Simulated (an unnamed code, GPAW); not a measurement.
# A 10-layer slab of Au(110): converging a work function, part 2 of 3

How do cutoff, mesh, smearing and the dipole layer change the work function of a 10-layer slab of Au(110)?

GPAW 26.7.0 and the unnamed code; unnamed-code plane waves; slab in vacuum with a dipole correction, relaxation (the session's first sound run).

So far: Set-up; Relaxation.

## 2. Relaxation (continued)

The valence density, planar mean oscillates, so the rows of the table below give means over windows of 1.45 Å about each position, cut where the curve ends. Its maxima inside the range that stand out by 2 % of the span (Å: e/Å³): 8.0: 1.47, 9.4: 1.51, 10.9: 1.51, 12.3: 1.51, 13.8: 1.50, 15.4: 1.49, 16.8: 1.50, 18.3: 1.49, 20.0: 1.49, 21.3: 1.48. Its minima: 8.7: 0.716, 10.1: 0.713, 11.6: 0.712, 13.0: 0.711, 14.5: 0.604, 16.1: 0.603, 17.5: 0.664, 19.1: 0.524, 20.6: 0.843.

Valence density, planar mean against z; means over each step:

```tsv
z (Å)	valence density, planar mean (e/Å³)
3.62	1.9e-5
5.07	9.1e-4
6.52	0.0646
7.97	1.04
9.42	1.12
10.87	1.12
12.32	1.12
13.77	1.10
15.22	1.08
16.67	1.08
18.12	1.08
19.57	1.03
21.02	1.14
22.47	0.166
23.92	0.00192
25.37	3.8e-5
```

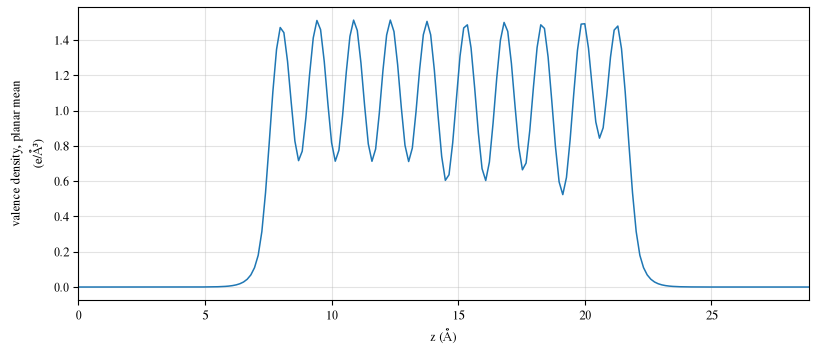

Valence density, planar mean, plotted against z.

The relaxation lowered the energy of the cell by 0.123 eV.

## 3. Plane waves, PBE

With the geometry fixed, the planar mean of the potential gives the vacuum level on each side.

This step: GPAW, PAW setups; slab in vacuum (GPAW 26.7.0).

run.py reads:

```python
import json
import numpy as np
from ase import Atoms
from gpaw import GPAW, PW

slab = Atoms(
    ['Au', 'Au', 'Au', 'Au', 'Au', 'Au', 'Au', 'Au', 'Au', 'Au'],
    positions=[
        [2.04000, 1.44250, 8.00000],
        [0.00000, 0.00000, 9.44250],
        [2.04000, 1.44250, 10.88500],
        [0.00000, 0.00000, 12.32749],
        [2.04000, 1.44250, 13.76999],
        [0.00000, 0.00000, 15.30465],
        [2.04000, 1.44250, 16.83302],
        [0.00000, 0.00000, 18.31643],
        [2.04000, 1.44250, 19.91819],
        [0.00000, 0.00000, 21.27115]],
    cell=[[4.08, 0.0, 0.0], [0.0, 2.885, 0.0], [0.0, 0.0, 28.98248]],
    pbc=[True, True, False])

slab.calc = GPAW(mode=PW(400), xc='PBE', kpts={'size': (8, 11, 1), 'gamma': True},
                 occupations={'name': 'fermi-dirac', 'width': 0.1}, nbands='160%',
                 convergence={'density': 1e-05}, maxiter=200,
                 poissonsolver={'dipolelayer': 'xy'},
                 symmetry={'tolerance': 1e-3}, txt='slab.txt')
result = {}
energy = slab.get_potential_energy()
fermi = slab.calc.get_fermi_level()
v = slab.calc.get_electrostatic_potential().mean((0, 1)) - fermi
n = slab.calc.get_pseudo_density().mean((0, 1))
L = slab.cell[2, 2]
z = np.arange(len(v)) * L / len(v)
low, high = slab.positions[:, 2].min(), slab.positions[:, 2].max()
below, above = np.interp([low - 5.8, high + 5.8], z, v)
slopes = [np.interp(x, z, np.gradient(v, z)) for x in (low - 5.8, high + 5.8)]
eps = np.array([[slab.calc.get_eigenvalues(k, s) for k in range(len(slab.calc.get_ibz_k_points()))]
                for s in range(slab.calc.get_number_of_spins())]) - fermi
top, bottom = eps[eps < 0].max(), eps[eps > 0].min()
dipole = slab.get_dipole_moment()[2]
print(f'energy {energy:.4f} eV, Fermi level {fermi:.4f} eV, dipole {dipole:.5f} e A')
print(f'potential 5.8 A off the faces, from the Fermi level: lower {below:.4f} eV, upper {above:.4f} eV')
print(f'slope of the potential there: lower {slopes[0]:.5f}, upper {slopes[1]:.5f} eV/A')
print(f'nearest levels on the mesh: {top:.4f} and {bottom:.4f} eV')
print('magnetic moment', round(slab.get_magnetic_moment(), 3))
result.update(energy=energy, fermi=fermi, dipole=dipole, below=below, above=above, slopes=slopes, edges=[top, bottom],
              z=z.tolist(), v=v.tolist(), n=n.tolist(), positions=slab.positions.tolist(),
              forces=slab.get_forces(apply_constraint=False).tolist(), moments=slab.get_magnetic_moments().tolist())
json.dump(result, open('result.json', 'w'))
```

Started as:

```
> OMP_NUM_THREADS=1 OPENBLAS_NUM_THREADS=1 python run.py
```

Numbers of over 12 decimals in the logs are rounded to 6 here.

The log of the run:

```text
energy -29.8257 eV, Fermi level 2.3859 eV, dipole -0.00299 e A
potential 5.8 A off the faces, from the Fermi level: lower 4.9904 eV, upper 5.0240 eV
slope of the potential there: lower 0.00001, upper -0.00001 eV/A
nearest levels on the mesh: -0.0006 and 0.0048 eV
magnetic moment 0.0
```

Numbers from this step:

| Property | Result |
| --- | --- |
| dipole along the normal | -0.002994 e·Å |
| levels nearest the Fermi level on the mesh | -5.61e-4, 0.004774 eV from the Fermi level |
| upper work function | 5.024 eV |
| lower work function | 4.990 eV |

The electrostatic potential energy of an electron (without an applied field's), less the Fermi level, planar mean oscillates, so the rows of the table below give means over windows of 1.5 Å about each position, cut where the curve ends. Its maxima inside the range that stand out by 2 % of the span (Å: eV): 8.7: -5.96, 10.2: -6.38, 11.6: -6.38, 13.1: -6.42, 14.5: -5.02, 16.1: -5.04, 17.6: -5.63, 19.1: -4.02, 20.6: -7.28. Its minima: 8.1: -12.7, 9.4: -13.5, 10.8: -13.6, 12.3: -13.7, 13.7: -13.5, 15.3: -13.2, 16.9: -13.4, 18.4: -13.2, 20.0: -13.4, 21.3: -12.9.

Table of electrostatic potential energy of an electron (without an applied field's), less the Fermi level, planar mean by z; means over each step:

```tsv
z (Å)	electrostatic potential energy of an electron (without an applied field's), less the Fermi level, planar mean (eV)
0.75	4.99
2.25	4.99
3.75	4.99
5.25	4.95
6.75	2.60
8.25	-8.93
9.75	-9.83
11.25	-9.97
12.75	-9.99
14.25	-9.08
15.75	-9.05
17.25	-9.41
18.75	-8.48
20.25	-10.2
21.75	-5.08
23.25	4.71
24.75	5.02
26.25	5.02
27.75	5.02
```

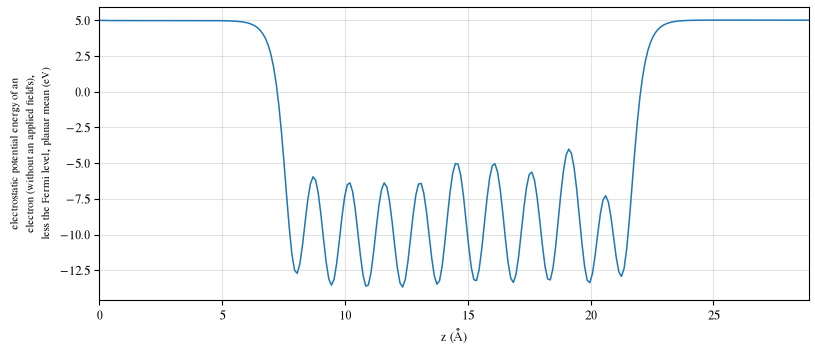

Electrostatic potential energy of an electron (without an applied field's), less the Fermi level, planar mean, plotted against z.

The pseudo valence density, planar mean oscillates, so the rows of the table below give means over windows of 1.5 Å about each position, cut where the curve ends. Its maxima inside the range that stand out by 2 % of the span (Å: e/Å³): 7.9: 0.802, 9.4: 0.849, 10.9: 0.841, 12.2: 0.831, 13.7: 0.842, 15.2: 0.826, 16.7: 0.819, 18.2: 0.824, 20.0: 0.844, 21.3: 0.827. Its minima: 8.8: 0.495, 10.1: 0.492, 11.6: 0.488, 13.1: 0.489, 14.6: 0.444, 16.1: 0.445, 17.6: 0.467, 19.1: 0.410, 20.6: 0.537.

The pseudo valence density, planar mean by z; means over each step:

```tsv
z (Å)	pseudo valence density, planar mean (e/Å³)
3.75	2.7e-5
5.25	0.00156
6.75	0.108
8.25	0.613
9.75	0.645
11.25	0.647
12.75	0.648
14.25	0.612
15.75	0.611
17.25	0.627
18.75	0.589
20.25	0.668
21.75	0.445
23.25	0.0145
24.75	2.2e-4
26.25	4.0e-6
```

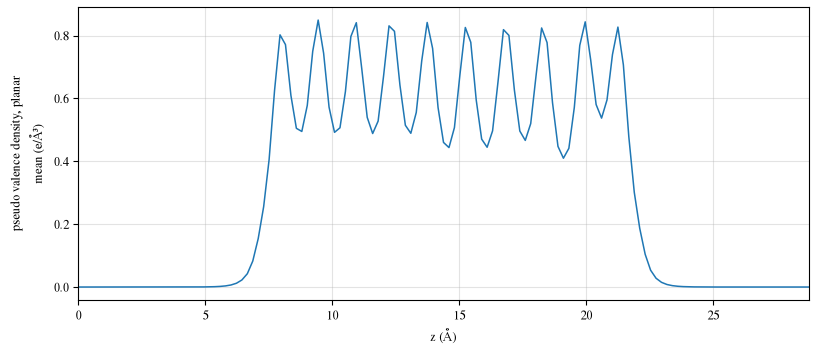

Pseudo valence density, planar mean, plotted against z.

Force by atom:

```tsv
atom	x (eV/Å)	y (eV/Å)	z (eV/Å)	size
Au1	0.000	0.000	-0.168	0.168
Au2	0.000	0.000	-0.731	0.731
Au3	0.000	0.000	0.019	0.019
Au4	0.000	0.000	0.198	0.198
Au5	0.000	0.000	0.545	0.545
Au6	0.000	0.000	0.002	0.002
Au7	0.000	0.000	-0.006	0.006
Au8	0.000	0.000	0.014	0.014
Au9	0.000	0.000	-0.022	0.022
Au10	0.000	0.000	0.149	0.149
```

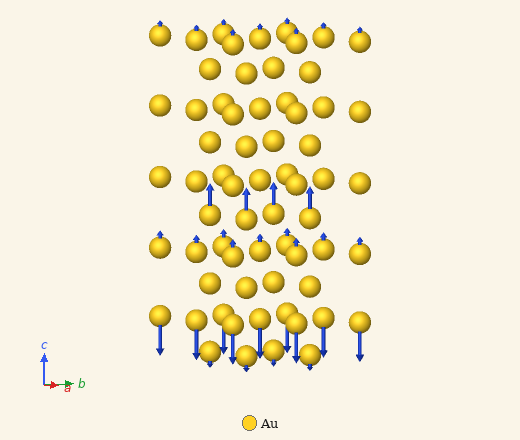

Force as arrows, the longest 0.731 eV/Å. 2×2×1 cells are drawn. Some periodic images of atoms are drawn too.

The potential is flat to 1.3e-5 eV/Å where it is read, so the vacuum is wide enough. The geometry is the other program's minimum; here the largest force on a free atom is 0.15 eV/Å.

## 4. Cutoff 200

The cutoff limits how sharply the smooth valence waves can vary, which tells mostly near the atoms.

Edit run.py of step 3 so:

```diff
@@ -21,3 +21,3 @@
 
-slab.calc = GPAW(mode=PW(400), xc='PBE', kpts={'size': (8, 11, 1), 'gamma': True},
+slab.calc = GPAW(mode=PW(200), xc='PBE', kpts={'size': (8, 11, 1), 'gamma': True},
                  occupations={'name': 'fermi-dirac', 'width': 0.1}, nbands='160%',
```

The log of the run:

```text
energy -25.9845 eV, Fermi level 2.3884 eV, dipole -0.00325 e A
potential 5.8 A off the faces, from the Fermi level: lower 5.0320 eV, upper 5.0634 eV
slope of the potential there: lower -0.00053, upper -0.00025 eV/A
nearest levels on the mesh: -0.0052 and 0.0106 eV
magnetic moment 0.0
```

The run finished. A setting was moved off its sound value on purpose, so it serves as a test and not as the result.

The fault put into the input: a cutoff under that of the base run: the energy of the cell lies 3.8 eV from the base value (ecut = 200).

The two runs compared:

```tsv
quantity	this run	sound run	difference
dipole along the normal (e·Å)	-0.0032485	-0.0029939	-2.5e-4
upper work function (eV)	5.0634	5.0240	0.0395
lower work function (eV)	5.0320	4.9904	0.0416
```

The two runs differ clearly in the lower work function: 5.03 eV against 4.99 eV.

## 5. Cutoff 300

The cutoff limits how sharply the smooth valence waves can vary, which tells mostly near the atoms.

Edit run.py of step 4 so:

```diff
@@ -21,3 +21,3 @@
 
-slab.calc = GPAW(mode=PW(200), xc='PBE', kpts={'size': (8, 11, 1), 'gamma': True},
+slab.calc = GPAW(mode=PW(300), xc='PBE', kpts={'size': (8, 11, 1), 'gamma': True},
                  occupations={'name': 'fermi-dirac', 'width': 0.1}, nbands='160%',
```

The log of the run:

```text
LinAlgError: The leading minor of order 96 of B is not positive definite. The factorization of B could not be completed and no eigenvalues or eigenvectors were computed.
```

The run ended with an error.

The program's message: “LinAlgError: The leading minor of order 96 of B is not positive definite. The factorization of B could not be completed and no eigenvalues or eigenvectors were computed.”

## 6. Cutoff 700: ecut = 700

The cutoff limits how sharply the smooth valence waves can vary, which tells mostly near the atoms.

Edit run.py of step 5 so:

```diff
@@ -21,3 +21,3 @@
 
-slab.calc = GPAW(mode=PW(300), xc='PBE', kpts={'size': (8, 11, 1), 'gamma': True},
+slab.calc = GPAW(mode=PW(700), xc='PBE', kpts={'size': (8, 11, 1), 'gamma': True},
                  occupations={'name': 'fermi-dirac', 'width': 0.1}, nbands='160%',
```

The log of the run:

```text
energy -30.2257 eV, Fermi level 2.3858 eV, dipole -0.00297 e A
potential 5.8 A off the faces, from the Fermi level: lower 4.9895 eV, upper 5.0227 eV
slope of the potential there: lower 0.00004, upper -0.00001 eV/A
nearest levels on the mesh: -0.0010 and 0.0051 eV
magnetic moment 0.0
```

Numbers from this step:

```
dipole along the normal                    : -0.002965 e·Å
levels nearest the Fermi level on the mesh : -0.001041, 0.005148 eV from the Fermi level
upper work function                        : 5.023 eV
lower work function                        : 4.989 eV
```

The electrostatic potential energy of an electron (without an applied field's), less the Fermi level, planar mean oscillates, so the rows of the table below give means over windows of 1.45 Å about each position, cut where the curve ends. Its maxima inside the range that stand out by 2 % of the span (Å: eV): 8.7: -5.95, 10.1: -6.35, 11.6: -6.38, 13.0: -6.35, 14.6: -4.99, 16.0: -5.07, 17.6: -5.70, 19.1: -4.05, 20.6: -7.28. Its minima: 8.1: -12.7, 9.5: -13.4, 10.9: -13.5, 12.4: -13.5, 13.7: -13.3, 15.3: -13.3, 16.8: -13.4, 18.3: -13.2, 19.9: -13.3, 21.3: -12.9.

The electrostatic potential energy of an electron (without an applied field's), less the Fermi level, planar mean by z; means over each step:

```tsv
z (Å)	electrostatic potential energy of an electron (without an applied field's), less the Fermi level, planar mean (eV)
0.72	4.99
2.17	4.99
3.62	4.99
5.07	4.97
6.52	3.76
7.97	-8.23
9.42	-9.77
10.87	-9.94
12.32	-9.95
13.77	-9.60
15.22	-9.26
16.67	-9.31
18.12	-9.31
19.57	-8.76
21.02	-9.64
22.47	2.40
23.92	4.98
25.37	5.02
26.82	5.02
28.27	5.02
```

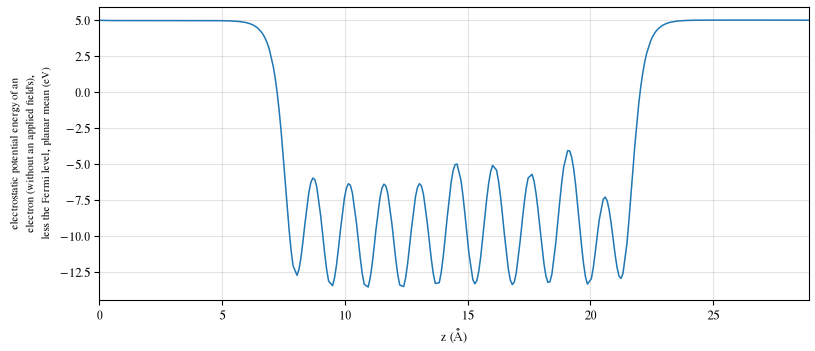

Electrostatic potential energy of an electron (without an applied field's), less the Fermi level, planar mean, plotted against z.

The pseudo valence density, planar mean oscillates, so the rows of the table below give means over windows of 2 Å about each position, cut where the curve ends. Its maxima inside the range that stand out by 2 % of the span (Å: e/Å³): 8.1: 0.815, 9.5: 0.841, 10.9: 0.841, 12.4: 0.839, 13.7: 0.827, 15.3: 0.836, 16.9: 0.826, 18.4: 0.830, 20.0: 0.844, 21.3: 0.827. Its minima: 8.7: 0.490, 10.1: 0.488, 11.6: 0.489, 13.0: 0.488, 14.5: 0.443, 16.1: 0.445, 17.6: 0.467, 19.2: 0.411, 20.6: 0.537.

Pseudo valence density, planar mean against z; means over each step:

```tsv
z (Å)	pseudo valence density, planar mean (e/Å³)
4	7.8e-5
6	0.0212
8	0.520
10	0.674
12	0.642
14	0.598
16	0.649
18	0.610
20	0.614
22	0.343
24	0.00250
26	1.1e-5
```

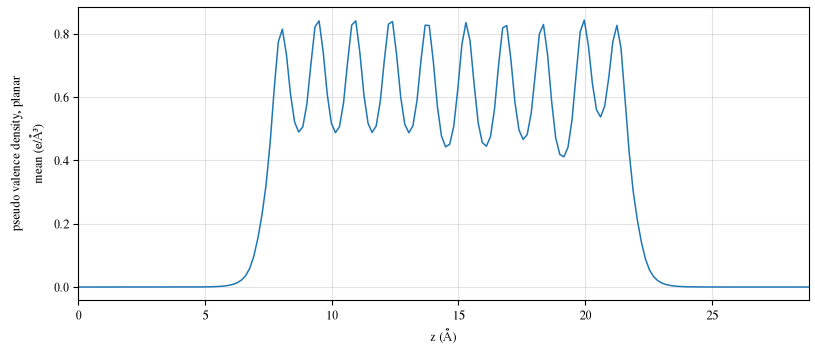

Pseudo valence density, planar mean against z.

Force by atom:

```tsv
atom	x (eV/Å)	y (eV/Å)	z (eV/Å)	size
Au1	0.000	0.000	-0.165	0.165
Au2	0.000	0.000	-0.730	0.730
Au3	0.000	0.000	0.017	0.017
Au4	0.000	0.000	0.196	0.196
Au5	0.000	0.000	0.541	0.541
Au6	0.000	0.000	0.003	0.003
Au7	0.000	0.000	-0.005	0.005
Au8	0.000	0.000	0.014	0.014
Au9	0.000	0.000	-0.018	0.018
Au10	0.000	0.000	0.145	0.145
```

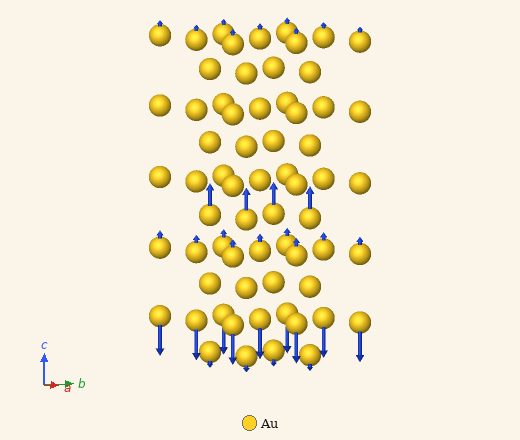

Force as arrows, the longest 0.730 eV/Å. 2×2×1 cells are drawn. Some periodic images of atoms are drawn too.

The upper face's work function is 5.023 eV, against 5.024 eV in the first plane-wave PBE run at this geometry.

## 7. K mesh 3×4

The mesh in the plane samples the bands: a metal's Fermi level needs it dense, and band edges must lie on it.

Edit run.py of step 6 so:

```diff
@@ -21,3 +21,3 @@
 
-slab.calc = GPAW(mode=PW(700), xc='PBE', kpts={'size': (8, 11, 1), 'gamma': True},
+slab.calc = GPAW(mode=PW(400), xc='PBE', kpts={'size': (3, 4, 1), 'gamma': True},
                  occupations={'name': 'fermi-dirac', 'width': 0.1}, nbands='160%',
```

The log of the run:

```text
LinAlgError: The leading minor of order 96 of B is not positive definite. The factorization of B could not be completed and no eigenvalues or eigenvectors were computed.
```

The run ended with an error.

The program's message: “LinAlgError: The leading minor of order 96 of B is not positive definite. The factorization of B could not be completed and no eigenvalues or eigenvectors were computed.”

## 8. K mesh 5×7

The mesh in the plane samples the bands: a metal's Fermi level needs it dense, and band edges must lie on it.

Edit run.py of step 7 so:

```diff
@@ -21,3 +21,3 @@
 
-slab.calc = GPAW(mode=PW(400), xc='PBE', kpts={'size': (3, 4, 1), 'gamma': True},
+slab.calc = GPAW(mode=PW(400), xc='PBE', kpts={'size': (5, 7, 1), 'gamma': True},
                  occupations={'name': 'fermi-dirac', 'width': 0.1}, nbands='160%',
```

The log of the run:

```text
energy -29.8300 eV, Fermi level 2.3585 eV, dipole -0.00390 e A
potential 5.8 A off the faces, from the Fermi level: lower 5.0067 eV, upper 5.0542 eV
slope of the potential there: lower 0.00005, upper -0.00005 eV/A
nearest levels on the mesh: -0.0802 and 0.0301 eV
magnetic moment 0.0
```

The run finished with changed settings (kpts = [5, 7]); it serves as a test.

The two runs compared:

```tsv
quantity	this run	sound run	difference
dipole along the normal (e·Å)	-0.0039008	-0.0029939	-9.1e-4
upper work function (eV)	5.0542	5.0240	0.0303
lower work function (eV)	5.0067	4.9904	0.0163
```

The two runs differ clearly in the upper work function: 5.05 eV against 5.02 eV.

## 9. K mesh 12×16: kpts = [12, 16]

The mesh in the plane samples the bands: a metal's Fermi level needs it dense, and band edges must lie on it.

Edit run.py of step 8 so:

```diff
@@ -21,3 +21,3 @@
 
-slab.calc = GPAW(mode=PW(400), xc='PBE', kpts={'size': (5, 7, 1), 'gamma': True},
+slab.calc = GPAW(mode=PW(400), xc='PBE', kpts={'size': (12, 16, 1), 'gamma': True},
                  occupations={'name': 'fermi-dirac', 'width': 0.1}, nbands='160%',
```

The log of the run:

```text
energy -29.8114 eV, Fermi level 2.4050 eV, dipole -0.00300 e A
potential 5.8 A off the faces, from the Fermi level: lower 4.9821 eV, upper 5.0159 eV
slope of the potential there: lower 0.00001, upper -0.00004 eV/A
nearest levels on the mesh: -0.0246 and 0.0004 eV
magnetic moment 0.0
```

Numbers from this step:

```yaml
dipole_along_the_normal: -0.003003 e·Å
levels_nearest_the_fermi_level_on_the_mesh: -0.02455, 4.00e-4 eV from the Fermi level
upper_work_function: 5.016 eV
lower_work_function: 4.982 eV
```

The electrostatic potential energy of an electron (without an applied field's), less the Fermi level, planar mean oscillates, so the rows of the table below give means over windows of 1.5 Å about each position, cut where the curve ends. Its maxima inside the range that stand out by 2 % of the span (Å: eV): 8.7: -5.98, 10.2: -6.41, 11.6: -6.40, 13.1: -6.43, 14.5: -5.05, 16.1: -5.07, 17.6: -5.67, 19.1: -4.06, 20.6: -7.31. Its minima: 8.1: -12.7, 9.4: -13.6, 10.8: -13.6, 12.3: -13.7, 13.7: -13.5, 15.3: -13.3, 16.9: -13.4, 18.4: -13.2, 20.0: -13.4, 21.3: -13.0.

Electrostatic potential energy of an electron (without an applied field's), less the Fermi level, planar mean against z; means over each step:

```tsv
z (Å)	electrostatic potential energy of an electron (without an applied field's), less the Fermi level, planar mean (eV)
0.75	4.98
2.25	4.98
3.75	4.98
5.25	4.94
6.75	2.58
8.25	-8.95
9.75	-9.87
11.25	-10.00
12.75	-10.0
14.25	-9.11
15.75	-9.08
17.25	-9.45
18.75	-8.53
20.25	-10.2
21.75	-5.10
23.25	4.71
24.75	5.01
26.25	5.02
27.75	5.02
```

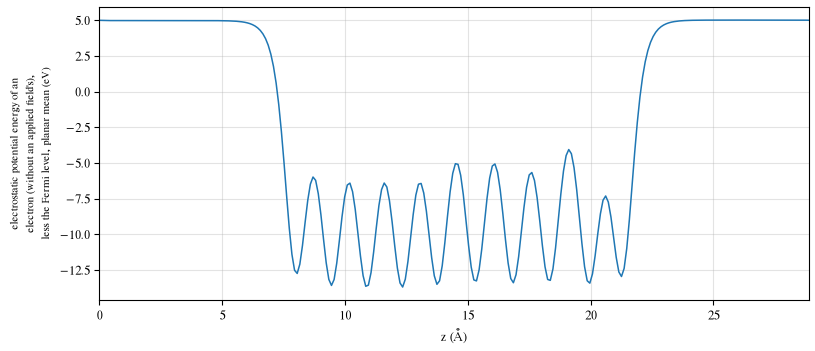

Electrostatic potential energy of an electron (without an applied field's), less the Fermi level, planar mean, plotted against z.

The upper face's work function is 5.016 eV, against 5.024 eV in the first plane-wave PBE run at this geometry.

(Part 2 of 3 ends here.)

[Logs are printed without paths, hosts, clocks, repeated set-up lines and the standing remarks that a program may print on its own settings, such as how far it seeks lower states.]

[Hosts, paths, dates, database ids (printed as entryN), source tags and the programs' standing remarks are cut or masked in the printed files.]
